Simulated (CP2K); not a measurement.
**CH5ClSi2 (SMILES Cl[SiH]1C[SiH2]1) at AM1**

What is the vertical singlet–triplet gap of CH5ClSi2 at AM1? 

The results are computed with CP2K 2026.2.

1 further run of the same task is left out (it didn't finish).

## (1) The structure to begin with

The species is CH5ClSi2 (9 atoms), meant as a singlet with charge 0. SMILES: `Cl[SiH]1C[SiH2]1`. Geometry: relaxed at GFN2-xTB.

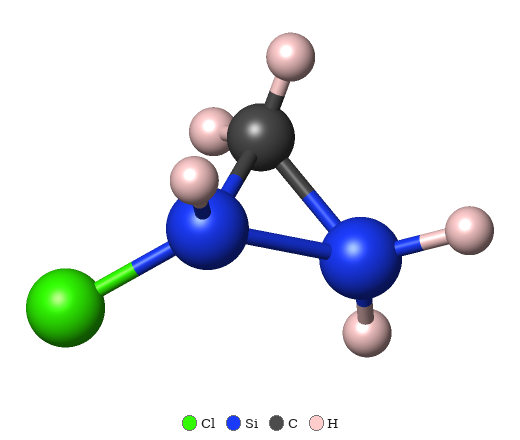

The structure, seen from a chosen angle (chlorine green, silicon blue, carbon dark grey, hydrogen pink).

## (2) Energy and gradient at AM1

molecule.inp

```
&force_eval
  method Quickstep
  &dft
    charge 0
    multiplicity 1
    &qs
      method AM1
      eps_default 1.0E-10
      &se
        &coulomb
          cutoff [angstrom] 50
          rc_range [angstrom] 0
        &end coulomb
        &exchange
          cutoff [angstrom] 50
          rc_range [angstrom] 0
        &end exchange
      &end se
    &end qs
    &poisson
      periodic NONE
      poisson_solver ANALYTIC
    &end poisson
    &scf
      scf_guess ATOMIC
      eps_scf 1.0E-06
      max_scf 50
      &ot ON
        minimizer DIIS
        preconditioner FULL_ALL
      &end ot
      &outer_scf
        eps_scf 1.0E-06
        max_scf 8
      &end outer_scf
    &end scf
    &print
      &moments
        periodic F
        reference COM
        max_moment 1
      &end moments
      &mo_cubes
        nlumo 5
        nhomo -1
        write_cube F
      &end mo_cubes
      &hirshfeld OFF
      &end hirshfeld
    &end print
  &end dft
  &subsys
    &cell
      abc [angstrom] 18.6 20.2 21
      periodic NONE
    &end cell
    &coord
      Cl    -1.003400    -0.088660    -2.659230
      Si    -0.608210     0.693750    -0.821290
      C      0.991700     0.031390     0.013250
      Si    -0.505950    -0.640280     1.032650
      H     -0.772040     2.136760    -0.944040
      H      1.642620     0.750890     0.493980
      H      1.593170    -0.688780    -0.528140
      H     -0.703180    -2.088030     1.026960
      H     -0.634700    -0.107050     2.385860
    &end coord
    &topology
      &center_coordinates
      &end center_coordinates
    &end topology
  &end subsys
  &print
    &forces ON
    &end forces
  &end print
&end force_eval

&global
  project molecule
  run_type ENERGY_FORCE
  print_level MEDIUM
&end global
```

Command:

```
$ OMP_NUM_THREADS=1 cp2k.psmp -i molecule.inp > molecule.out 2>&1
```

What it wrote:

```text
CP2K| version string:                                       CP2K version 2026.2
[...]
 GLOBAL| Method name                                                        CP2K
[...]
 GLOBAL| Run type                                                   ENERGY_FORCE
[...]
                             - Atoms:                                          9
[...]
                             - Spherical basis functions:                     21
[...]
 Number of electrons:                                                         24
[...]
     1 OT DIIS     0.15E+00    0.0     0.40389514       -23.4598692230 -2.35E+01
[...]
    11 OT DIIS     0.15E+00    0.0     0.00000047       -27.1249005910 -1.72E-10
  *** SCF run converged in    11 steps ***
  Core-core repulsion energy [eV]:                           1208.63259896833824
  Core Hamiltonian energy [eV]:                             -1159.61219965583882
  Two-electron integral energy [eV]:                        -1574.25296272774926
  Electronic energy [eV]:                                   -1946.73868101971357
  Total energy [eV]:                                         -738.10608205137532
  Atomic reference energy [eV]:                               737.36471214121730
  Heat of formation [kcal/mol]:                               -17.09639762887480
[...]
 SE_DIPOLE| Moment [Debye]         -0.01506413      -0.51033570      -1.44282801
 SE_DIPOLE| Derivative [a.u.]       0.00000000       0.00000000       0.00000000
 *** WARNING in qs_scf_post_se.F:140 :: Printing of MO cube files not ***
 *** implemented for Semi-Empirical method.                           ***
 ENERGY| Total FORCE_EVAL ( QS ) energy [hartree]            -27.124900590963854
 FORCES| Atomic forces [hartree/bohr]
 FORCES|   Atom     x               y               z               |f|
 FORCES|      1 -1.95711825E-03 -4.05784586E-03 -2.94586445E-03   5.38280059E-03
 FORCES|      2  2.04527005E-02  8.38858831E-03 -1.92613912E-02   2.93203439E-02
 FORCES|      3 -4.81286126E-02 -4.65168542E-04  4.57987552E-03   4.83482677E-02
 FORCES|      4  2.19160044E-02 -8.42027283E-03  1.47158432E-02   2.77086319E-02
 FORCES|      5 -1.45684809E-03  1.59835223E-03  6.93774985E-03   7.26701514E-03
 FORCES|      6  6.71925655E-03  8.81342757E-03  6.06030843E-03   1.26313995E-02
 FORCES|      7  5.46094392E-03 -8.40467730E-03 -6.92147074E-03   1.21806103E-02
 FORCES|      8 -1.82939655E-03  1.00150545E-03 -2.57446154E-03   3.31323967E-03
 FORCES|      9 -1.17692997E-03  1.54609099E-03 -5.90589022E-04   2.03085127E-03
 FORCES| Sum     4.16333634E-17  1.24900090E-16 -5.48172618E-16
 FORCES| Total atomic force                                       5.63761110E-16
[...]
```

Wall time 2.5 s (1 thread of Intel Xeon Platinum 8259CL at 2.50GHz (Skylake/Cascade Lake), shared host); peak memory 0.19 GiB.

## (3) The triplet at the same level

gas.inp

```
&GLOBAL
   PROJECT gas
   RUN_TYPE ENERGY_FORCE
   PRINT_LEVEL MEDIUM
&END GLOBAL

&FORCE_EVAL
   METHOD Quickstep
   &DFT
      MULTIPLICITY 3
      UKS T
      # Quickstep
      &QS
         METHOD AM1
         EPS_DEFAULT 1.0E-10
         &SE
            &COULOMB
               CUTOFF [angstrom] 50
               RC_RANGE [angstrom] 0
            &END COULOMB
            &EXCHANGE
               CUTOFF [angstrom] 50
               RC_RANGE [angstrom] 0
            &END EXCHANGE
         &END SE
      &END QS
      # isolated system
      &POISSON
         PERIODIC NONE
         POISSON_SOLVER ANALYTIC
      &END POISSON
      &SCF
         SCF_GUESS ATOMIC
         EPS_SCF 1.0E-06
         MAX_SCF 30
         &OT
            MINIMIZER DIIS
            PRECONDITIONER FULL_SINGLE_INVERSE
         &END OT
         &OUTER_SCF
            EPS_SCF 1.0E-06
            MAX_SCF 8
         &END OUTER_SCF
      &END SCF
      &PRINT
         &MOMENTS
            PERIODIC F
            REFERENCE COM
            MAX_MOMENT 1
         &END MOMENTS
         &MO_CUBES
            NLUMO 3
            NHOMO -1
            WRITE_CUBE F
         &END MO_CUBES
         &HIRSHFELD OFF
         &END HIRSHFELD
      &END PRINT
   &END DFT
   # atoms, cell and kinds
   &SUBSYS
      # box in angstrom
      &CELL
         ABC 18.6 20.2 21
         PERIODIC NONE
      &END CELL
      &COORD
         Cl    -1.003400    -0.088660    -2.659230
         Si    -0.608210     0.693750    -0.821290
         C      0.991700     0.031390     0.013250
         Si    -0.505950    -0.640280     1.032650
         H     -0.772040     2.136760    -0.944040
         H      1.642620     0.750890     0.493980
         H      1.593170    -0.688780    -0.528140
         H     -0.703180    -2.088030     1.026960
         H     -0.634700    -0.107050     2.385860
      &END COORD
      &TOPOLOGY
         &CENTER_COORDINATES
         &END CENTER_COORDINATES
      &END TOPOLOGY
   &END SUBSYS
   # extra output
   &PRINT
      &FORCES ON
      &END FORCES
   &END PRINT
&END FORCE_EVAL
```

Command:

```
$ OMP_NUM_THREADS=1 cp2k.psmp gas.inp > gas.out
```

What it wrote:

```text
CP2K| version string:                                       CP2K version 2026.2
[...]
 GLOBAL| Method name                                                        CP2K
[...]
 GLOBAL| Run type                                                   ENERGY_FORCE
[...]
                             - Atoms:                                          9
[...]
                             - Spherical basis functions:                     21
[...]
 Number of electrons:                                                         13
[...]
     1 OT DIIS     0.80E-01    0.1     0.18794856       -23.4439354241 -2.34E+01
[...]
    17 OT DIIS     0.80E-01    0.0     0.00000056       -27.0923345319 -3.26E-10
  *** SCF run converged in    17 steps ***
  Core-core repulsion energy [eV]:                           1208.63259896833824
  Core Hamiltonian energy [eV]:                             -1156.89809844967613
  Two-electron integral energy [eV]:                        -1577.90883007084153
  Electronic energy [eV]:                                   -1945.85251348509701
  Total energy [eV]:                                         -737.21991451675876
  Atomic reference energy [eV]:                               737.36471214121730
  Heat of formation [kcal/mol]:                                 3.33911280932950
[...]
 SE_DIPOLE| Moment [Debye]         -0.63509202      -0.43114302      -1.22870138
 SE_DIPOLE| Derivative [a.u.]       0.00000000       0.00000000       0.00000000
 *** WARNING in qs_scf_post_se.F:140 :: Printing of MO cube files not ***
 *** implemented for Semi-Empirical method.                           ***
 ENERGY| Total FORCE_EVAL ( QS ) energy [hartree]            -27.092334531911149
 FORCES| Atomic forces [hartree/bohr]
 FORCES|   Atom     x               y               z               |f|
 FORCES|      1 -1.39029359E-03 -2.82748861E-03  3.21136268E-03   4.49893969E-03
 FORCES|      2  2.89709986E-02  3.61030556E-02 -6.03479939E-02   7.60567534E-02
 FORCES|      3 -6.84805204E-02 -1.17756868E-03  7.85402868E-03   6.89394960E-02
 FORCES|      4  3.58389574E-02 -3.66274202E-02  4.79126441E-02   7.01542603E-02
 FORCES|      5 -3.68995214E-04  1.27244474E-03  5.56264979E-03   5.71824673E-03
 FORCES|      6  4.36351633E-03  1.02763915E-02  6.84436087E-03   1.30954104E-02
 FORCES|      7  2.90270438E-03 -9.64852279E-03 -7.93524672E-03   1.28252807E-02
 FORCES|      8 -6.12322968E-04  1.11347690E-03 -1.77539398E-03   2.18329888E-03
 FORCES|      9 -1.22404446E-03  1.51563156E-03 -1.32641158E-03   2.35686053E-03
 FORCES| Sum     2.63677968E-16  5.13478149E-16  8.32667268E-17
 FORCES| Total atomic force                                       5.83197418E-16
[...]
```

Wall time 3.6 s (1 thread of Intel Xeon Platinum 8259CL at 2.50GHz (Skylake/Cascade Lake), shared host); peak memory 0.19 GiB.

## (4) Results

Level: AM1.

| quantity | value |
| --- | --- |
| singlet: total energy | -27.12490 Eh |
| singlet: dipole moment | 1.53 D |
| singlet: heat of formation at this unrelaxed shape | -17.1 kcal/mol |
| singlet: largest force on an atom | 2.486 eV/Å |
| triplet: total energy | -27.09233 Eh |
| triplet: dipole moment | 1.45 D |
| triplet: heat of formation at this unrelaxed shape | 3.3 kcal/mol |
| triplet: largest force on an atom | 3.911 eV/Å |
| vertical energy of the triplet above the singlet | 0.886 eV |

At this shape the triplet lies 0.89 eV (85.5 kJ/mol) above the singlet. The largest force (singlet) is 2.49 eV/Å: the shape isn't a stationary point for this species at this level.
